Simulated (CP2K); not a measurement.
# [NH2]− (SMILES [NH2-]) at SVWN5/aug-cc-pVTZ

What is the energy change on altering one bond length of [NH2]− at SVWN5/aug-cc-pVTZ? 

The results are computed with CP2K 2026.2.

1 further run of the same task is left out (set aside as unsound or not needed).

## 1. The molecule

[NH2]− has 3 atoms, charge -1, and is taken as a singlet. As SMILES, `[NH2-]`. The coordinates come from a PBE0-D4/def2-TZVPD relaxation.

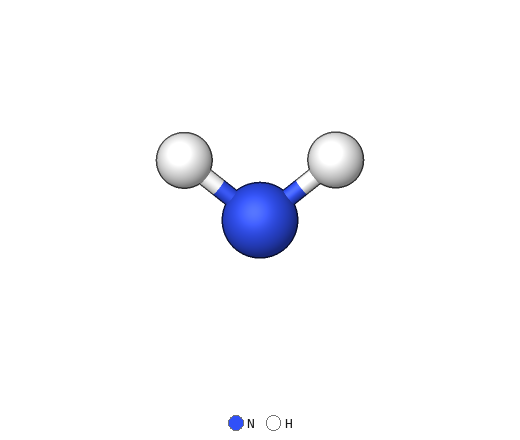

Viewed from a chosen angle; nitrogen blue, hydrogen white.

## 2. The energy at SVWN5/aug-cc-pVTZ

The input, calc.inp:

```
&FORCE_EVAL
 METHOD QS
 &DFT
  BASIS_SET_FILE_NAME ./aug_cc_pvtz.basis
  POTENTIAL_FILE_NAME POTENTIAL
  CHARGE -1
  &QS
   METHOD GAPW
   EPS_DEFAULT 1.0E-10
  &END
  &MGRID
   CUTOFF 280
   REL_CUTOFF 50
   NGRIDS 4
  &END
  &POISSON
   PERIODIC NONE
   POISSON_SOLVER WAVELET
  &END
  &SCF
   SCF_GUESS ATOMIC
   EPS_SCF 1.0E-07
   MAX_SCF 80
   ADDED_MOS 10
   &DIAGONALIZATION
    ALGORITHM STANDARD
   &END
   &MIXING
    METHOD DIRECT_P_MIXING
    ALPHA 0.4
   &END
  &END
  &XC
   &XC_FUNCTIONAL
    &LDA_X
    &END
    &LDA_C_VWN
    &END
   &END
  &END
  &PRINT
   &MOMENTS
    PERIODIC F
    REFERENCE COM
    MAX_MOMENT 1
   &END
   &MO ON
    ENERGIES T
    OCCUPATION_NUMBERS T
    NDIGITS 6
    &EACH
     QS_SCF 0
    &END
    ADD_LAST NUMERIC
   &END
   &LOWDIN ON
   &END
   &HIRSHFELD OFF
   &END
  &END
 &END
 &SUBSYS
  &CELL
   ABC 13 13 13
   PERIODIC NONE
  &END
  &COORD
   N      0.342200    -0.203000     0.168700
   H      0.125500     0.801200     0.156000
   H     -0.467700    -0.598200    -0.324700
  &END
  &TOPOLOGY
   &CENTER_COORDINATES
   &END
  &END
  &KIND N
   BASIS_SET aug-cc-pVTZ
   POTENTIAL ALL
   LEBEDEV_GRID 194
   RADIAL_GRID 100
  &END
  &KIND H
   BASIS_SET aug-cc-pVTZ
   POTENTIAL ALL
   LEBEDEV_GRID 194
   RADIAL_GRID 100
  &END
 &END
&END

&GLOBAL
 PROJECT_NAME calc
 RUN_TYPE ENERGY
 PRINT_LEVEL MEDIUM
&END
```

On the command line:

```bash
OMP_NUM_THREADS=1 cp2k.psmp -i calc.inp > calc.out 2>&1
```

Standard output:

```text
CP2K| version string:                                       CP2K version 2026.2
[...]
 GLOBAL| Method name                                                        CP2K
[...]
 GLOBAL| Run type                                                         ENERGY
[...]
 DFT| Spin restricted Kohn-Sham (RKS) calculation                            RKS
 DFT| Multiplicity                                                             1
[...]
 DFT| Charge                                                                  -1
[...]
 FUNCTIONAL| LDA_X:
[...]
 FUNCTIONAL| LDA_C_VWN:
[...]
 QS| Method:                                                                GAPW
[...]
 QS| Density cutoff [a.u.]:                                                140.0
[...]
 QS| Relative density cutoff [a.u.]:                                        25.0
[...]
                             - Atoms:                                          3
[...]
                             - Spherical basis functions:                     92
[...]
 Number of electrons:                                                         10
[...]
     1 P_Mix/Diag. 0.40E+00    1.7    24.76686256       -58.5658944667 -5.86E+01
[...]
    19 DIIS/Diag.  0.89E-07    1.3     0.00000003       -55.4637708907 -1.92E-13
  *** SCF run converged in    19 steps ***
[...]
  Overlap energy of the core charge distribution:               0.00000024186392
  Self energy of the core charge distribution:                -50.62052466092338
  Core Hamiltonian energy:                                     -6.36407372144057
  Hartree energy:                                              17.30445893520878
  Exchange-correlation energy:                                 -3.26770398058646
[...]
                     Mulliken Population Analysis
 #  Atom  Element  Kind  Atomic population                           Net charge
       1     N        1          8.182036                             -1.182036
       2     H        2          0.908993                              0.091007
       3     H        2          0.908970                              0.091030
 # Total charge                             10.000000                 -1.000000
[...]
  Dipole moment [Debye]
    X= -0.1078157E+01 Y=  0.6396235E+00 Z= -0.5315265E+00  Total=      1.3616390
 ENERGY| Total FORCE_EVAL ( QS ) energy [hartree]            -55.463770890748364
[...]
```

Wall time 28 s (1 thread of Arm Neoverse V2, shared host); peak memory 0.87 GiB.

## 3. The distorted shape

The input, job.inp:

```
&GLOBAL
   PROJECT job
   RUN_TYPE ENERGY
   PRINT_LEVEL MEDIUM
&END GLOBAL

&FORCE_EVAL
   METHOD QUICKSTEP
   &DFT
      BASIS_SET_FILE_NAME ./aug_cc_pvtz.basis
      POTENTIAL_FILE_NAME POTENTIAL
      CHARGE -1
      MULTIPLICITY 1
      &QS
         METHOD GAPW
         EPS_DEFAULT 1.0E-10
      &END QS
      &MGRID
         CUTOFF 280
         REL_CUTOFF 50
         NGRIDS 4
      &END MGRID
      &POISSON
         PERIODIC NONE
         POISSON_SOLVER WAVELET
      &END POISSON
      &SCF
         SCF_GUESS ATOMIC
         EPS_SCF 1.0E-07
         MAX_SCF 80
         ADDED_MOS 10
         &DIAGONALIZATION
            ALGORITHM STANDARD
         &END DIAGONALIZATION
         &MIXING
            METHOD BROYDEN_MIXING
            ALPHA 0.3
            NBUFFER 8
         &END MIXING
      &END SCF
      &XC
         &XC_FUNCTIONAL
            &LDA_X
            &END LDA_X
            &LDA_C_VWN
            &END LDA_C_VWN
         &END XC_FUNCTIONAL
      &END XC
      &PRINT
         &MOMENTS
            PERIODIC F
            REFERENCE COM
            MAX_MOMENT 1
         &END MOMENTS
         &MO ON
            ENERGIES T
            OCCUPATION_NUMBERS T
            NDIGITS 6
            &EACH
               QS_SCF 0
            &END EACH
            ADD_LAST NUMERIC
         &END MO
         &LOWDIN ON
         &END LOWDIN
         &HIRSHFELD OFF
         &END HIRSHFELD
      &END PRINT
   &END DFT
   &SUBSYS
      &CELL
         ABC [angstrom] 13.2 13.2 13.2
         PERIODIC NONE
      &END CELL
      &COORD
         N      0.374704    -0.353627     0.170605
         H      0.125500     0.801200     0.156000
         H     -0.435196    -0.748827    -0.322795
      &END COORD
      &TOPOLOGY
         &CENTER_COORDINATES
         &END CENTER_COORDINATES
      &END TOPOLOGY
      &KIND N
         BASIS_SET aug-cc-pVTZ
         POTENTIAL ALL
         LEBEDEV_GRID 194
         RADIAL_GRID 100
      &END KIND
      &KIND H
         BASIS_SET aug-cc-pVTZ
         POTENTIAL ALL
         LEBEDEV_GRID 194
         RADIAL_GRID 100
      &END KIND
   &END SUBSYS
&END FORCE_EVAL
```

On the command line:

```bash
OMP_NUM_THREADS=1 cp2k.psmp -i job.inp > job.out 2>&1
```

Standard output:

```text
CP2K| version string:                                       CP2K version 2026.2
[...]
 GLOBAL| Method name                                                        CP2K
[...]
 GLOBAL| Run type                                                         ENERGY
[...]
 DFT| Spin restricted Kohn-Sham (RKS) calculation                            RKS
 DFT| Multiplicity                                                             1
[...]
 DFT| Charge                                                                  -1
[...]
 FUNCTIONAL| LDA_X:
[...]
 FUNCTIONAL| LDA_C_VWN:
[...]
 QS| Method:                                                                GAPW
[...]
 QS| Density cutoff [a.u.]:                                                140.0
[...]
 QS| Relative density cutoff [a.u.]:                                        25.0
[...]
                             - Atoms:                                          3
[...]
                             - Spherical basis functions:                     92
[...]
 Number of electrons:                                                         10
[...]
     1 NoMix/Diag. 0.30E+00    1.7    23.76549923       -58.4932034589 -5.85E+01
[...]
    38 Broy./Diag. 0.30E+00    1.7     0.00000007       -55.4531808201 -2.59E-08
  *** SCF run converged in    38 steps ***
[...]
  Overlap energy of the core charge distribution:               0.00000012158173
  Self energy of the core charge distribution:                -50.62052466092338
  Core Hamiltonian energy:                                     -6.52537820589732
  Hartree energy:                                              17.46227237977839
  Exchange-correlation energy:                                 -3.22358468614709
[...]
                     Mulliken Population Analysis
 #  Atom  Element  Kind  Atomic population                           Net charge
       1     N        1          8.175584                             -1.175584
       2     H        2          0.917584                              0.082416
       3     H        2          0.906831                              0.093169
 # Total charge                             10.000000                 -1.000000
[...]
  Dipole moment [Debye]
    X= -0.9471003E+00 Y=  0.3341173E+00 Z= -0.4914069E+00  Total=      1.1180850
 ENERGY| Total FORCE_EVAL ( QS ) energy [hartree]            -55.453180820104940
[...]
```

Run time: 62 s. Hardware: 1 thread of Arm Neoverse V2, shared host; peak memory 1.6 GiB.

## 4. Summary of results

Level: SVWN5/aug-cc-pVTZ.

| quantity | value |
| --- | --- |
| first shape: total energy | -55.46377 Eh |
| first shape: HOMO energy | 2.40 eV |
| first shape: LUMO energy | 3.35 eV |
| first shape: HOMO–LUMO gap (to an unbound level, set by the basis) | 0.95 eV |
| distorted shape: total energy | -55.45318 Eh |
| distorted shape: HOMO energy | 2.37 eV |
| distorted shape: LUMO energy | 3.32 eV |
| energy change with the N1–H2 bond stretched from 1.027 to 1.181 Å | 0.288 eV |

With the N1–H2 bond stretched from 1.027 to 1.181 Å the energy rises by 0.29 eV (6.6 kcal/mol). The first shape isn't relaxed at this level, so the change isn't measured from a minimum. The HOMO (first shape) lies at positive energy, 2.40 eV, as semi-local functionals often give for anions; only total energies tell whether the electron is bound. The HOMO (distorted shape) lies at positive energy, 2.37 eV, as semi-local functionals often give for anions; only total energies tell whether the electron is bound.
